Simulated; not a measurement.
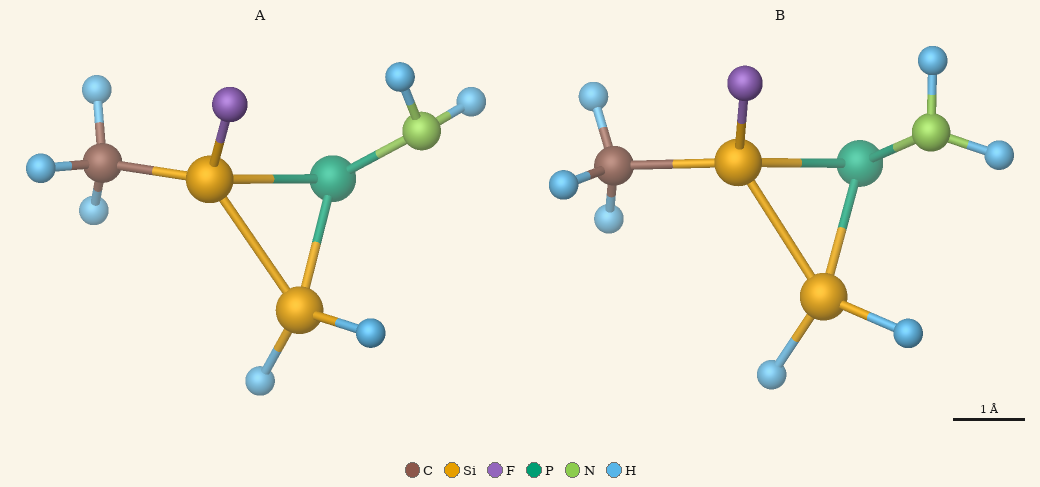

Two geometries of CH$_{7}$FNPSi$_{2}$, drawn at one scale. One is the start of a relaxation, the other its converged end. A ball-and-stick model, seen face on.

Level of theory: RKS PBE-D4/6-31G*. Settings: no spin polarisation; force threshold 0.015 eV/Å; at most 40 steps.

Which geometry has the lower energy?

Answer. Structure B is the relaxed one. The run was meant to prepare an end point of a later path (inversion) calculation, from a guessed geometry; whether the relaxed structure still is that end point isn't judged here. The energy falls by 68.3 kJ/mol in 14 geometry steps. The largest force component goes from 3 to 0.0078 eV/Å. The atom that moves furthest after the best rigid fit is an H atom (1.04 Å). Largest moves by element: H 1.04 Å, P 0.35 Å, F 0.34 Å, Si 0.33 Å, N 0.28 Å, C 0.13 Å. Among the contacts that change: C–Si 1.748 → 1.880 Å, P–Si 2.251 → 2.357 Å, N–P 1.721 → 1.818 Å, H–Si 1.431 → 1.495 Å. Among the angles between lasting bonds that change: Si–P–N 102.2° → 83.8°, Si–P–N 100.8° → 82.6°, Si–Si–H 120.1° → 132.8°. Among other motions, torsion angles change about N–P by about 50°.

Time and hardware: the PBE-D4/6-31G* relaxation behind this (13 atoms in its input) needed 64 s on 2 threads of Arm Neoverse V1, with a peak memory of 0.19 GiB. Command: `dft run input.yaml --threads 2 --pin off --max-ram 3072MiB --backend cpu --events-out ev --progress --plain --runs-dir out`. The host was shared, so the time is rough. The program was a development build.
